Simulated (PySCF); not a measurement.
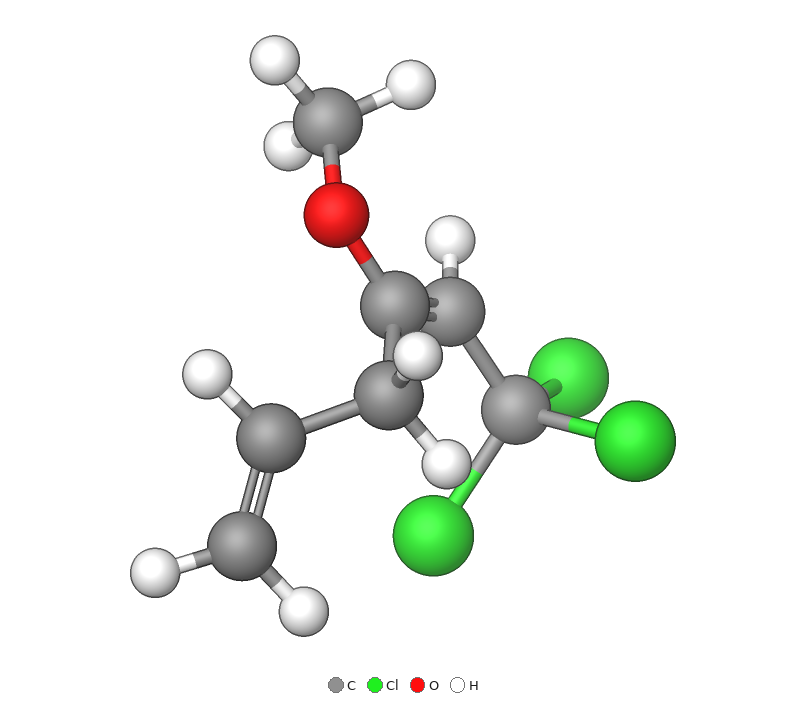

A ball-and-stick model of a molecule. Multiple sticks mark multiple bonds (one Kekulé form).

Computed geometry: PBE0-D3(BJ)/def2-SVP optimisation. No frequency run is at hand to confirm it as a minimum.

Identify the structure.

Formula C7H9Cl3O. Its SMILES string is `C=CC/C(=C\C(Cl)(Cl)Cl)OC`. It has no ring. Among its groups: ether, alkene, C–Cl bond. The point group is C1. Coordination: 4 C trigonal planar; 3 C tetrahedral; 1 O bent.

The parts below concern this one geometry. Atoms keep their numbers from picture to picture.

## NMR shielding

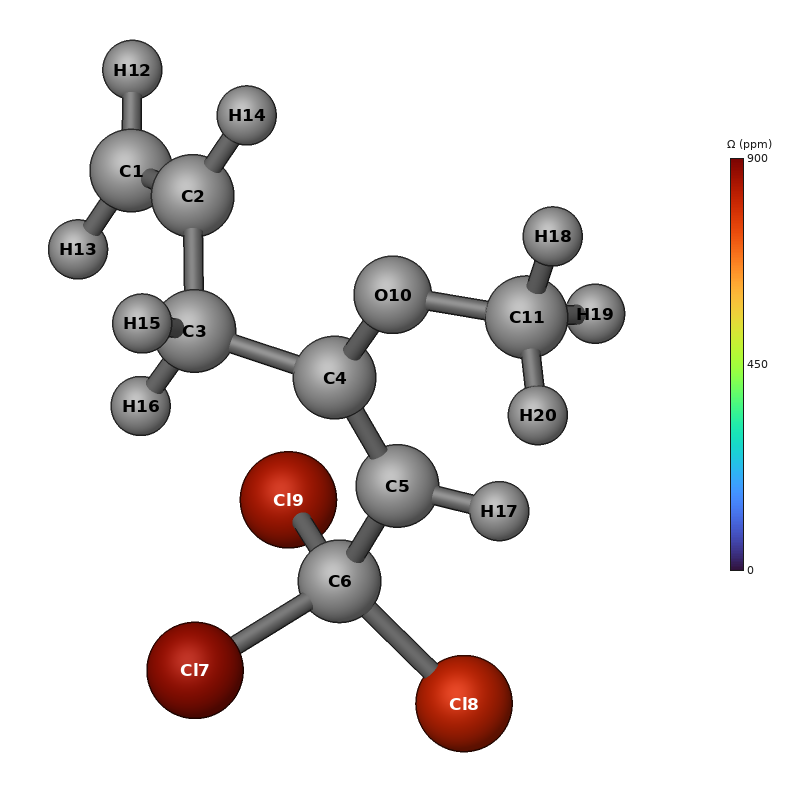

The Cl atoms are coloured by the span of their shielding tensor. No frequency run is at hand to confirm it as a minimum. Level of theory: GIAO PBE0/pcSseg-1 NMR shielding, non-relativistic, IEF-PCM chloroform (PySCF 2.14.0). Principal shieldings σ11 ≤ σ22 ≤ σ33, span Ω = σ33 − σ11, skew κ = 3(σiso − σ22)/Ω.

Give the shielding tensors of the Cl atoms.

```json
{"atom": "Cl7", "σ11": "72.5", "σ22": "147.6", "σ33": "935.3", "σiso": "385.1", "Ω": "862.8", "κ": "0.83"}
{"atom": "Cl8", "σ11": "136.9", "σ22": "193.3", "σ33": "952.3", "σiso": "427.5", "Ω": "815.4", "κ": "0.86"}
{"atom": "Cl9", "σ11": "76.5", "σ22": "154.0", "σ33": "914.3", "σiso": "381.6", "Ω": "837.9", "κ": "0.81"}
```

Shieldings and span in ppm.

## Electronic properties

No frequency run is at hand to confirm it as a minimum. Properties computed with PBE0/pcSseg-1 in methanol (IEF-PCM) (PySCF 2.14.0).

> Estimate the LUMO energy (Kohn–Sham orbital).

−0.91 eV.

> Estimate the dipole moment.

4.00 D.

> Estimate the HOMO energy (Kohn–Sham orbital).

−7.07 eV.

## Charges

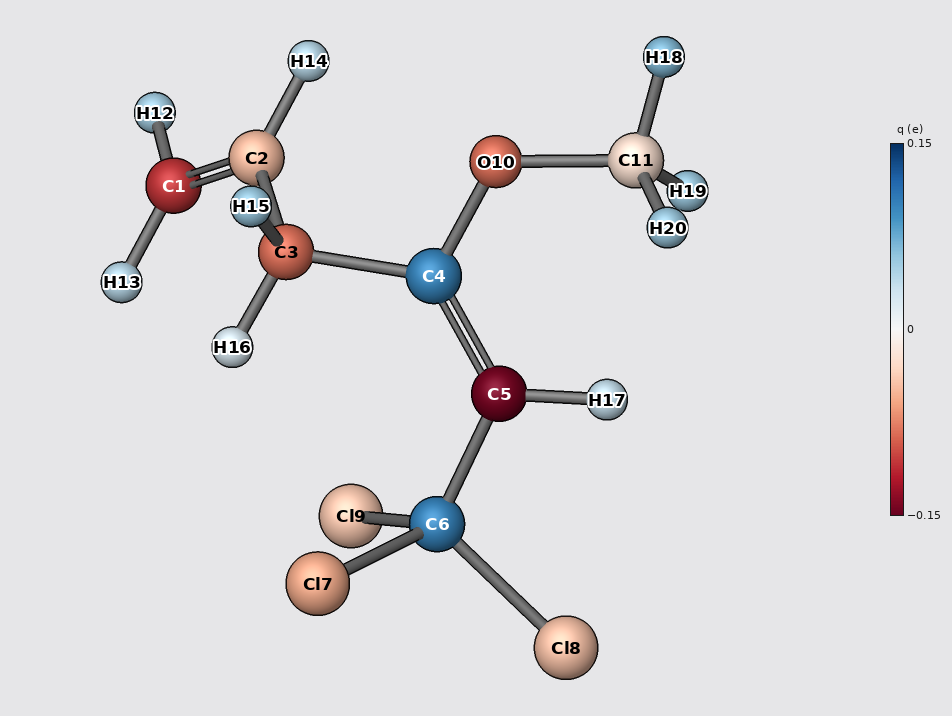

Atoms are coloured by their Hirshfeld charges. No frequency run is at hand to confirm it as a minimum. Method: PBE0/pcSseg-1 in chloroform (IEF-PCM) (PySCF 2.14.0).

List the Hirshfeld charges.

```
atom  value (e)
  C1      −0.11
  C2      −0.04
  C3      −0.08
  C4       0.10
  C5      −0.14
  C6       0.10
 Cl7      −0.05
 Cl8      −0.04
 Cl9      −0.04
 O10      −0.08
 C11      −0.02
 H12       0.05
 H13       0.04
 H14       0.04
 H15       0.06
 H16       0.02
 H17       0.04
 H18       0.06
 H19       0.05
 H20       0.05
```

## Quadrupole coupling

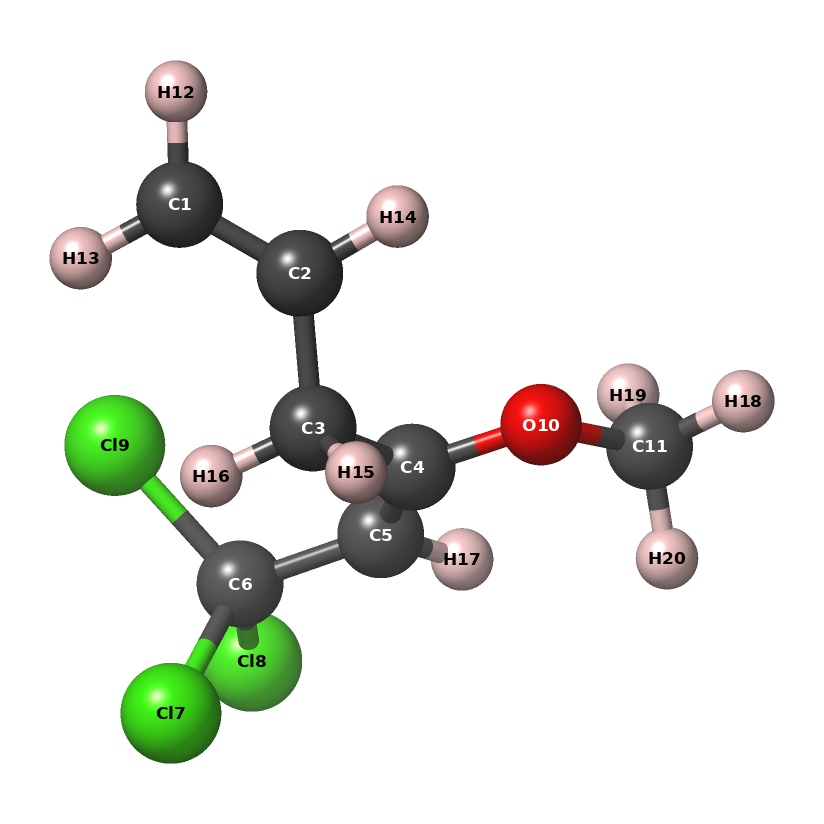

No frequency run is at hand to confirm it as a minimum. Electric field gradients from the ground-state density, PBE0/pcSseg-1 in chloroform (IEF-PCM) (PySCF 2.14.0), non-relativistic apart from any core potentials.

Give the largest field-gradient component, the quadrupole coupling constant and the asymmetry for 35Cl at Cl7 (Q = −81.7 mb), 35Cl at Cl8 (Q = −81.7 mb), 35Cl at Cl9 (Q = −81.7 mb), 17O at O10 (Q = −25.6 mb), 2H at H12 (Q = 2.86 mb), 2H at H13 (Q = 2.86 mb), 2H at H14 (Q = 2.86 mb), 2H at H15 (Q = 2.86 mb).

```
atom  V_zz (a.u.)  e²qQ/h (MHz)     η
 Cl7        4.216         −80.9  0.04
 Cl8        4.335         −83.2  0.03
 Cl9        4.261         −81.8  0.04
 O10        1.825        −10.98  0.52
 H12        0.306         0.206  0.05
 H13        0.303         0.203  0.06
 H14        0.297         0.199  0.06
 H15        0.278         0.187  0.03
```

Wall-clock times with 20 atoms in the input: PBE0/pcSseg-1 NMR shielding (2 runs), 1.8 to 1.9 min each; PBE0-D3(BJ)/def2-SVP geometry optimisation, 6.9 min. They ran on one thread of Intel Xeon Platinum 8488C. This isn't a like-for-like benchmark. The hosts were shared with other jobs, which can slow a run.
